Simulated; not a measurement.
# Geometry relaxation, with input and output: NaP2 (part 1 of 2)

NaP2 (P1, 6 atoms in the cell), computed with DFT PBE, scalar-relativistic, plane waves, PAW.

The structure was made by swapping elements on the sites of another compound; it need not be a known phase. The run did not end well. It belongs to a series of runs on one base structure; here: tetragonal zirconia type (P4_2/nmc, No. 137); cell x2, atoms moved at random (sigma 0.15 Å) and cell strained at random (1.5 %), then relaxed without symmetry. Figures and captions count atoms from 1; the log counts them from 0 in places.

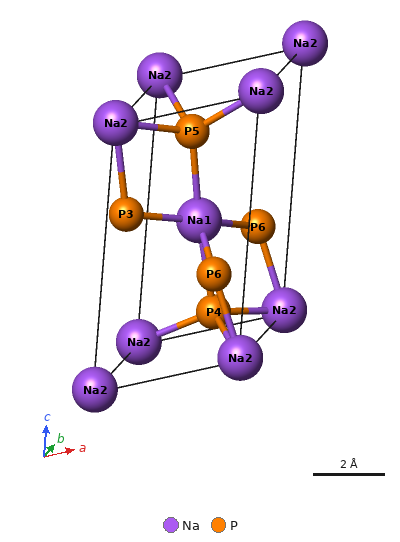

Figure 1. The starting structure (ball-and-stick view of the cell of the calculation, set on other vectors, seen slightly off an axis; atoms are numbered from 1 in the order of the input).

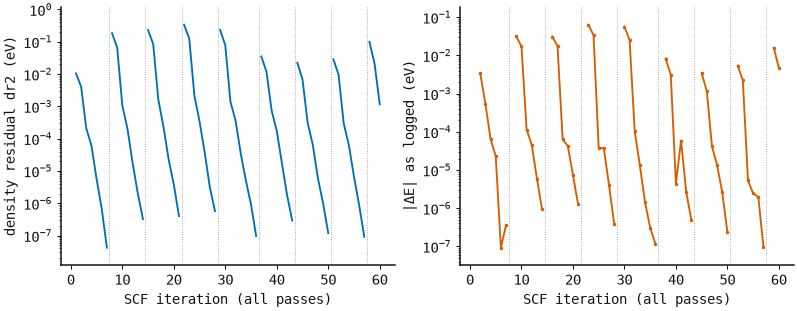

Figure 2. Convergence of the self-consistent field: density residual dr2 and size of the energy change against the SCF iteration. Dotted lines part the SCF passes that the log prints in full.

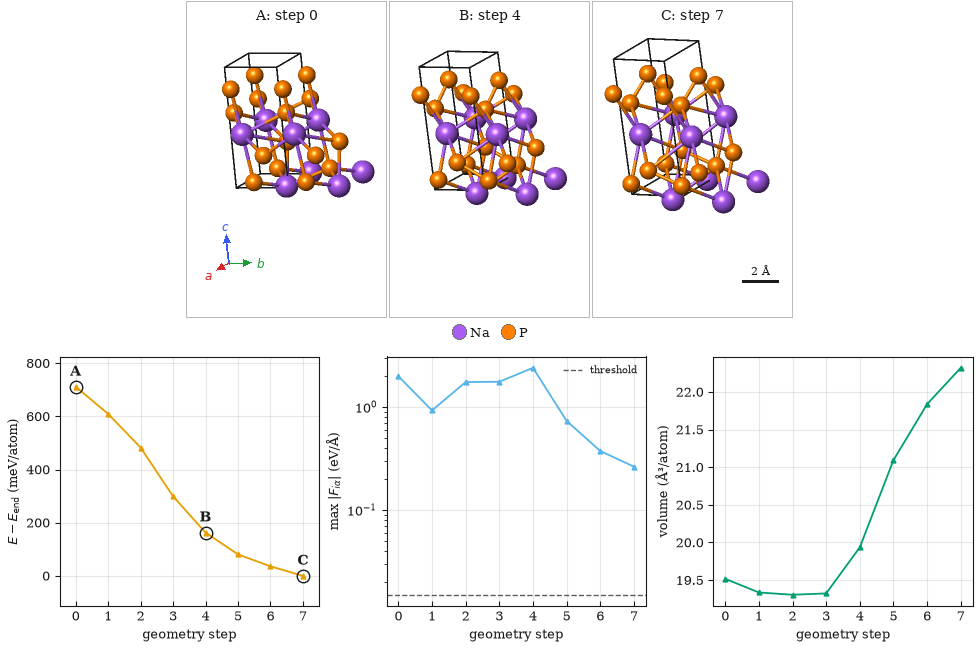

Figure 3. Frames of the relaxation (ball-and-stick view of the reduced cell, repeated 2 × 2 × 1, seen slightly off an axis) above the curves, on which the letters mark them (the first geometry is step 0 here and step 1 in the log).

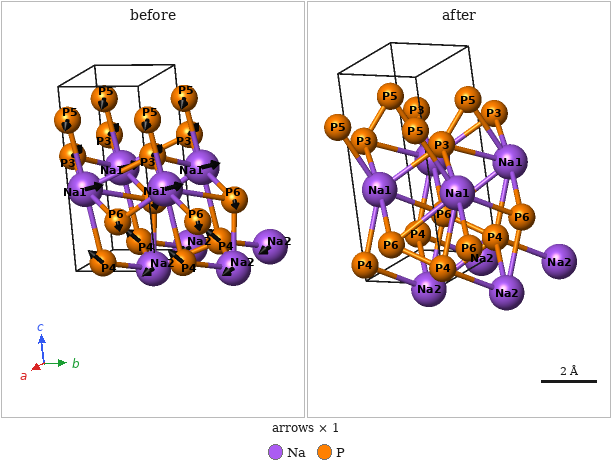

Figure 4. Before (left) and after (right) the relaxation, at one scale (ball-and-stick view of the reduced cell, repeated 2 × 2 × 1, seen slightly off an axis). The black arrows give the displacements (without the part carried along by the change of the cell), at true length. The run was cut off at its time limit before the relaxation converged, so the last structure is only a point on the way. Over 7 geometry steps the energy falls by 711 meV per atom. The largest force component goes from 2 to 0.26 eV/Å. The pressure goes from 2.80 to 0.52 GPa. The largest moves relative to the cell, 0.75 Å, are those of Na1 and P4. By element the largest moves are Na 0.75 Å, P 0.75 Å. The volume changes by +14.4 %, with a 4.258 → 4.461 Å (+4.8 %), b 4.307 → 3.844 Å (−10.7 %), c 7.609 → 8.181 Å (+7.5 %), α 74.4° → 83.8°, β 73.9° → 83.3°, γ 62.3° → 74.6°. Among the contacts that change: P4–P6 2.893 → 2.097 Å, Na1–P6 2.336 → 3.090 Å, P3–P5 2.685 → 1.991 Å, Na2–P4 2.550 → 3.061 Å. New bonds form: P3–P5 (2.69 → 1.99 Å), P4–P6 (2.89 → 2.10 Å). Among the angles that change: Na1–P6–Na1 115.4° → 76.8°, Na1–P4–Na2 100.7° → 138.5°, Na2–P4–Na2 108.0° → 77.0°. The space group stays P1 (No. 1). (Atoms are counted from 1 in the order of the input.)

The input and output of the run follow.

Input file
```yaml
crystal:
  lattice:
    - [0.0737367699, 3.093841808, 2.9953342371]
    - [3.1103963228, 3.1566855299, 0.010893048]
    - [-3.0816332548, 6.2737149439, -3.155102335]
  atoms:
    - { symbol: Na, position: [0.5155837517, 0.5164401138, 0.5037853455] }
    - { symbol: Na, position: [-0.0104962239, 0.0171332386, 0.0152613176] }
    - { symbol: P, position: [0.1273368164, 0.0941775853, 0.6341050326] }
    - { symbol: P, position: [0.6213548199, 0.6166535761, 0.1165529572] }
    - { symbol: P, position: [0.3600328396, 0.4642747898, 0.872036526] }
    - { symbol: P, position: [0.8861879961, 0.7913206963, 0.3582588211] }
basis:
  ecutwfc: 420
kpoints:
  mp_grid: { grid: [6, 6, 6] }
hamiltonian:
  xc: pbe
scf:
  occupations: { method: gaussian, width: 0.1 }
output:
  forces: true
  stress: true
  eigenvalues: true
relax:
  adjacent_minimum: "off"
  f_tol: 0.015
  max_steps: 120
  cell: { stress_tol: 0.15 }
```

Launch command:
```bash
dft run input.yaml --threads 1 --pin off --max-ram 2560MiB --backend cpu --events-out ev --progress --plain --runs-dir out
```

The program's output
```
Engine: dft, aarch64-unknown-linux-gnu
Pseudopotentials: kind: paw
Pseudopotential: Na, paw, valence charge 9, recommended cutoff 420 eV (normal), Na.paw
Pseudopotential: P, paw, valence charge 5, recommended cutoff 420 eV (normal), P.paw
Functional definition: PBE
  parameter kappa = 0.804
  parameter beta = 0.06672455060314922
  exchange = pbe_x(kappa = kappa, mu = beta*pi^2/3)
  correlation = pbe_c(beta = beta)
Crystal: 6 atoms, lattice volume = 117.107 Å³
Basis set: ecut = 420 eV, 2297 PW (Γ), exchange–correlation on 60×60×108 points (8 copies of the dense FFT grid, shifted against one another)
Bands: 25, of which v1, the nominal top of the filled ones, is band 19 counted from 1 (18 counted from 0)
Symmetry: 1 space group operations
Space group: P1 (ITA 1), of the structure as read, at distance tolerance 4.9e-5 Å
k-points: 112 of 216 (time reversal used)
Non-local potential: Na, projectors of the file, l = 0: 3, l = 1: 2, l = 2: 1
Non-local potential: P, projectors of the file, l = 0: 2, l = 1: 2, l = 2: 2
PAW form: soft (Blöchl's): semilocal exchange-correlation on the pseudo side does not see the compensation charge
PAW one-centre angular grid: Na, 110 points (default); XC on 64 Gauss nodes
PAW one-centre angular grid: P, 110 points (default); XC on 64 Gauss nodes
Initial density: superposition of atomic densities (neutral atoms: chi_scale 0, normalization atom), corrected by the library's trained network
Initial wavefunctions: pseudopotential atomic-orbital guess
Functional: x = pbe(κ = 0.804, μ = 0.2195149727645171), c = pbe(β = 0.06672455060314922)
SCF iter   1: F=—  HF=-5991.108370 eV  |F-HF|=—  |Δ(HF+E_count)|=         —  Δρ=2.68e-3  dr2=1.05e-2  ethr=1.77e-3  ⟨swp⟩=9.0  Hψ=15377  notcnv=0
preconditioner: auto → Kerker (q_TF=auto, 2.262 Å⁻¹)  [metal: Δε(μ)=0.004 eV  Ē_g=7.024 eV  σ=0.100 eV  W_gap=0.02  n_scr=28 (ndim 8)  ℏωp=16.1 eV  f_vac=0.002  D(μ)=3.73/eV (n_scr^D=28)]
SCF iter   2: F=—  HF=-5991.104988 eV  |F-HF|=—  |Δ(HF+E_count)|=   3.38e-3  Δρ=1.56e-3  dr2=4.05e-3  ethr=2.75e-5  ⟨swp⟩=2.3  Hψ=5050  notcnv=0  defer=2
SCF iter   3: F=—  HF=-5991.104454 eV  |F-HF|=—  |Δ(HF+E_count)|=   5.34e-4  Δρ=4.59e-4  dr2=2.08e-4  ethr=1.07e-5  ⟨swp⟩=2.7  Hψ=4556  notcnv=0  defer=2
SCF iter   4: F=—  HF=-5991.104389 eV  |F-HF|=—  |Δ(HF+E_count)|=   6.49e-5  Δρ=1.74e-4  dr2=6.14e-5  ethr=5.48e-7  ⟨swp⟩=2.0  Hψ=4399  notcnv=0  defer=2
SCF iter   5: F=—  HF=-5991.104366 eV  |F-HF|=—  |Δ(HF+E_count)|=   2.30e-5  Δρ=7.36e-5  dr2=5.65e-6  ethr=1.62e-7  ⟨swp⟩=2.0  Hψ=4650  notcnv=0  defer=2
SCF iter   6: F=—  HF=-5991.104366 eV  |F-HF|=—  |Δ(HF+E_count)|=   9.30e-8  Δρ=1.68e-5  dr2=6.74e-7  ethr=1.49e-8  ⟨swp⟩=2.0  Hψ=4865  notcnv=0  defer=2
SCF iter   7: F=-5991.104366 eV  HF=-5991.104366 eV  |F-HF|=1.40e-8  |Δ(HF+E_count)|=   3.59e-7  Δρ=5.60e-6  dr2=4.24e-8  ethr=2.63e-10  ⟨swp⟩=10.7  Hψ=14583  notcnv=0
SCF 1 converged in 7 iterations: F = -5991.104366 eV  dr2 = 4.24e-8
  greatest PAW one-centre occupation: 1.000 electrons in one spin orbital (limit 2), on the Na atom at site 1 (counted from 0), in its partial waves of l = 0
relax step   1: F+E_penalty+E_count = -5991.10436620 eV  Δ(F+E_penalty+E_count) = +0.000e0 eV  max|allowed force component| = 1.985e0 eV/Å  Δτ_max = 0.0000 Å  P = +2.799 GPa  Ω = 117.107 Å³  (7 SCF iters, dr2 threshold 1.00e-7 eV, accepted)
Crystal: 6 atoms, lattice volume = 116.016 Å³
Basis set: ecut = 420 eV, 2273 PW (Γ), exchange–correlation on 60×60×108 points (8 copies of the dense FFT grid, shifted against one another)
Initial density: handed on by an earlier stage of this run
Initial wavefunctions: those handed on with the density
iter 1 solved again at ethr=4.82e-4 eV; its pass at ethr=3.10e-3 eV (dr2=1.83e-1 eV) is discarded
SCF iter   1: F=—  HF=-5991.765852 eV  |F-HF|=—  |Δ(HF+E_count)|=         —  Δρ=1.13e-2  dr2=1.84e-1  ethr=4.82e-4  ⟨swp⟩=1.3  Hψ=18398  notcnv=0
preconditioner: auto → Kerker (q_TF=auto, 2.265 Å⁻¹)  [metal: Δε(μ)=0.006 eV  Ē_g=7.091 eV  σ=0.100 eV  W_gap=0.03  n_scr=28 (ndim 8)  ℏωp=16.2 eV  f_vac=0.001  D(μ)=4.19/eV (n_scr^D=28)]
SCF iter   2: F=—  HF=-5991.734411 eV  |F-HF|=—  |Δ(HF+E_count)|=   3.14e-2  Δρ=6.23e-3  dr2=6.56e-2  ethr=4.82e-4  ⟨swp⟩=1.2  Hψ=2827  notcnv=0
SCF iter   3: F=—  HF=-5991.717180 eV  |F-HF|=—  |Δ(HF+E_count)|=   1.72e-2  Δρ=7.86e-4  dr2=1.06e-3  ethr=1.73e-4  ⟨swp⟩=2.1  Hψ=5160  notcnv=0
SCF iter   4: F=—  HF=-5991.717066 eV  |F-HF|=—  |Δ(HF+E_count)|=   1.15e-4  Δρ=3.35e-4  dr2=2.02e-4  ethr=2.79e-6  ⟨swp⟩=2.0  Hψ=4626  notcnv=0
SCF iter   5: F=—  HF=-5991.717020 eV  |F-HF|=—  |Δ(HF+E_count)|=   4.57e-5  Δρ=8.68e-5  dr2=1.77e-5  ethr=5.32e-7  ⟨swp⟩=2.3  Hψ=4720  notcnv=0
SCF iter   6: F=—  HF=-5991.717026 eV  |F-HF|=—  |Δ(HF+E_count)|=   5.95e-6  Δρ=2.69e-5  dr2=2.04e-6  ethr=4.67e-8  ⟨swp⟩=2.2  Hψ=4065  notcnv=0
SCF iter   7: F=-5991.717027 eV  HF=-5991.717027 eV  |F-HF|=8.63e-8  |Δ(HF+E_count)|=   9.32e-7  Δρ=1.08e-5  dr2=3.24e-7  ethr=1.58e-9  ⟨swp⟩=8.0  Hψ=13058  notcnv=0
SCF 2 converged in 7 iterations: F = -5991.717027 eV  dr2 = 3.24e-7
relax step   2: F+E_penalty+E_count = -5991.71702686 eV  Δ(F+E_penalty+E_count) = -6.127e-1 eV  max|allowed force component| = 9.249e-1 eV/Å  Δτ_max = 0.1947 Å  P = +1.785 GPa  Ω = 116.016 Å³  energy of the carried Pulay correction = +9.868e-5 eV  (7 SCF iters, dr2 threshold 6.00e-7 eV, accepted)
Crystal: 6 atoms, lattice volume = 115.837 Å³
Basis set: ecut = 420 eV, 2251 PW (Γ), exchange–correlation on 60×60×108 points (8 copies of the dense FFT grid, shifted against one another)
iter 1 solved again at ethr=5.82e-4 eV; its pass at ethr=3.10e-3 eV (dr2=2.21e-1 eV) is discarded
SCF iter   1: F=—  HF=-5992.525615 eV  |F-HF|=—  |Δ(HF+E_count)|=         —  Δρ=1.25e-2  dr2=2.31e-1  ethr=5.82e-4  ⟨swp⟩=1.5  Hψ=17350  notcnv=0
preconditioner: auto → Kerker (q_TF=auto, 2.266 Å⁻¹)  [metal: Δε(μ)=0.008 eV  Ē_g=7.319 eV  σ=0.100 eV  W_gap=0.04  n_scr=26 (ndim 8)  ℏωp=16.2 eV  f_vac=0.001  D(μ)=4.65/eV (n_scr^D=34)]
SCF iter   2: F=—  HF=-5992.494439 eV  |F-HF|=—  |Δ(HF+E_count)|=   3.12e-2  Δρ=7.11e-3  dr2=8.43e-2  ethr=5.82e-4  ⟨swp⟩=1.7  Hψ=3101  notcnv=0
SCF iter   3: F=—  HF=-5992.476641 eV  |F-HF|=—  |Δ(HF+E_count)|=   1.78e-2  Δρ=9.01e-4  dr2=1.58e-3  ethr=2.22e-4  ⟨swp⟩=2.5  Hψ=4558  notcnv=0
SCF iter   4: F=—  HF=-5992.476578 eV  |F-HF|=—  |Δ(HF+E_count)|=   6.37e-5  Δρ=3.75e-4  dr2=2.31e-4  ethr=4.16e-6  ⟨swp⟩=2.0  Hψ=4635  notcnv=0
SCF iter   5: F=—  HF=-5992.476535 eV  |F-HF|=—  |Δ(HF+E_count)|=   4.24e-5  Δρ=1.05e-4  dr2=2.27e-5  ethr=6.08e-7  ⟨swp⟩=2.2  Hψ=4510  notcnv=0
SCF iter   6: F=—  HF=-5992.476543 eV  |F-HF|=—  |Δ(HF+E_count)|=   7.41e-6  Δρ=3.41e-5  dr2=3.81e-6  ethr=5.97e-8  ⟨swp⟩=2.3  Hψ=4161  notcnv=0
SCF iter   7: F=-5992.476544 eV  HF=-5992.476544 eV  |F-HF|=6.91e-8  |Δ(HF+E_count)|=   1.26e-6  Δρ=1.18e-5  dr2=4.02e-7  ethr=1.58e-9  ⟨swp⟩=6.0  Hψ=14119  notcnv=0
SCF 3 converged in 7 iterations: F = -5992.476544 eV  dr2 = 4.02e-7
  greatest PAW one-centre occupation: 0.999 electrons in one spin orbital (limit 2), on the Na atom at site 1 (counted from 0), in its partial waves of l = 0
relax step   3: F+E_penalty+E_count = -5992.47654393 eV  Δ(F+E_penalty+E_count) = -7.595e-1 eV  max|allowed force component| = 1.745e0 eV/Å  Δτ_max = 0.1949 Å  P = +2.116 GPa  Ω = 115.837 Å³  energy of the carried Pulay correction = +1.149e-4 eV  (7 SCF iters, dr2 threshold 6.00e-7 eV, accepted)
Crystal: 6 atoms, lattice volume = 115.942 Å³
Basis set: ecut = 420 eV, 2265 PW (Γ), exchange–correlation on 60×60×108 points (8 copies of the dense FFT grid, shifted against one another)
iter 1 solved again at ethr=8.76e-4 eV; its pass at ethr=3.10e-3 eV (dr2=3.33e-1 eV) is discarded
SCF iter   1: F=—  HF=-5993.676324 eV  |F-HF|=—  |Δ(HF+E_count)|=         —  Δρ=1.50e-2  dr2=3.36e-1  ethr=8.76e-4  ⟨swp⟩=1.4  Hψ=18503  notcnv=0
preconditioner: auto → Kerker (q_TF=auto, 2.265 Å⁻¹)  [metal: Δε(μ)=0.014 eV  Ē_g=7.862 eV  σ=0.100 eV  W_gap=0.08  n_scr=26 (ndim 8)  ℏωp=16.2 eV  f_vac=0.000  D(μ)=3.47/eV (n_scr^D=28)]
SCF iter   2: F=—  HF=-5993.612618 eV  |F-HF|=—  |Δ(HF+E_count)|=   6.37e-2  Δρ=8.68e-3  dr2=1.25e-1  ethr=8.76e-4  ⟨swp⟩=2.0  Hψ=3268  notcnv=0
SCF iter   3: F=—  HF=-5993.578566 eV  |F-HF|=—  |Δ(HF+E_count)|=   3.41e-2  Δρ=1.12e-3  dr2=2.13e-3  ethr=3.30e-4  ⟨swp⟩=2.5  Hψ=4761  notcnv=0
SCF iter   4: F=—  HF=-5993.578604 eV  |F-HF|=—  |Δ(HF+E_count)|=   3.84e-5  Δρ=4.52e-4  dr2=3.43e-4  ethr=5.60e-6  ⟨swp⟩=2.2  Hψ=4828  notcnv=0
SCF iter   5: F=—  HF=-5993.578567 eV  |F-HF|=—  |Δ(HF+E_count)|=   3.72e-5  Δρ=1.52e-4  dr2=3.74e-5  ethr=9.03e-7  ⟨swp⟩=2.0  Hψ=4940  notcnv=0
SCF iter   6: F=—  HF=-5993.578571 eV  |F-HF|=—  |Δ(HF+E_count)|=   4.09e-6  Δρ=4.34e-5  dr2=3.13e-6  ethr=9.84e-8  ⟨swp⟩=2.8  Hψ=5746  notcnv=0
SCF iter   7: F=-5993.578571 eV  HF=-5993.578572 eV  |F-HF|=9.81e-8  |Δ(HF+E_count)|=   3.98e-7  Δρ=1.53e-5  dr2=5.73e-7  ethr=1.58e-9  ⟨swp⟩=9.0  Hψ=14615  notcnv=0
SCF 4 converged in 7 iterations: F = -5993.578571 eV  dr2 = 5.73e-7
  greatest PAW one-centre occupation: 0.999 electrons in one spin orbital (limit 2), on the Na atom at site 0 (counted from 0), in its partial waves of l = 0
relax step   4: F+E_penalty+E_count = -5993.57857140 eV  Δ(F+E_penalty+E_count) = -1.102e0 eV  max|allowed force component| = 1.755e0 eV/Å  Δτ_max = 0.1947 Å  P = +5.220 GPa  Ω = 115.942 Å³  energy of the carried Pulay correction = +1.054e-4 eV  (7 SCF iters, dr2 threshold 6.00e-7 eV, accepted)
Crystal: 6 atoms, lattice volume = 119.614 Å³
Basis set: ecut = 420 eV, 2343 PW (Γ), exchange–correlation on 60×60×108 points (8 copies of the dense FFT grid, shifted against one another)
iter 1 solved again at ethr=5.96e-4 eV; its pass at ethr=3.10e-3 eV (dr2=2.27e-1 eV) is discarded
SCF iter   1: F=—  HF=-5994.477788 eV  |F-HF|=—  |Δ(HF+E_count)|=         —  Δρ=1.21e-2  dr2=2.32e-1  ethr=5.96e-4  ⟨swp⟩=1.8  Hψ=18450  notcnv=0
preconditioner: auto → Kerker (q_TF=auto, 2.254 Å⁻¹)  [metal: Δε(μ)=0.013 eV  Ē_g=8.309 eV  σ=0.100 eV  W_gap=0.07  n_scr=28 (ndim 8)  ℏωp=15.9 eV  f_vac=0.000  D(μ)=2.18/eV (n_scr^D=12)]
SCF iter   2: F=—  HF=-5994.420812 eV  |F-HF|=—  |Δ(HF+E_count)|=   5.70e-2  Δρ=6.88e-3  dr2=7.78e-2  ethr=5.96e-4  ⟨swp⟩=1.9  Hψ=3311  notcnv=0
SCF iter   3: F=—  HF=-5994.395366 eV  |F-HF|=—  |Δ(HF+E_count)|=   2.54e-2  Δρ=9.57e-4  dr2=1.40e-3  ethr=2.05e-4  ⟨swp⟩=2.2  Hψ=4724  notcnv=0
SCF iter   4: F=—  HF=-5994.395263 eV  |F-HF|=—  |Δ(HF+E_count)|=   1.03e-4  Δρ=3.48e-4  dr2=3.62e-4  ethr=3.67e-6  ⟨swp⟩=3.7  Hψ=5738  notcnv=0
SCF iter   5: F=—  HF=-5994.395250 eV  |F-HF|=—  |Δ(HF+E_count)|=   1.32e-5  Δρ=1.13e-4  dr2=3.49e-5  ethr=9.53e-7  ⟨swp⟩=2.1  Hψ=4170  notcnv=0
SCF iter   6: F=—  HF=-5994.395251 eV  |F-HF|=—  |Δ(HF+E_count)|=   1.44e-6  Δρ=5.35e-5  dr2=5.08e-6  ethr=9.19e-8  ⟨swp⟩=2.1  Hψ=5039  notcnv=0
SCF iter   7: F=—  HF=-5994.395251 eV  |F-HF|=—  |Δ(HF+E_count)|=   3.11e-7  Δρ=1.57e-5  dr2=9.12e-7  ethr=1.34e-8  ⟨swp⟩=2.3  Hψ=5230  notcnv=0
SCF iter   8: F=-5994.395251 eV  HF=-5994.395251 eV  |F-HF|=4.18e-9  |Δ(HF+E_count)|=   1.19e-7  Δρ=6.01e-6  dr2=9.64e-8  ethr=1.58e-9  ⟨swp⟩=7.7  Hψ=12589  notcnv=0
SCF 5 converged in 8 iterations: F = -5994.395251 eV  dr2 = 9.64e-8
```

Run time: the PBE cell relaxation behind this (6 atoms in its input) was stopped at its time limit after 5.4 min of wall time on one thread of Arm Neoverse V1, with a peak memory of 0.52 GiB. The host was shared, and the program was a development build.
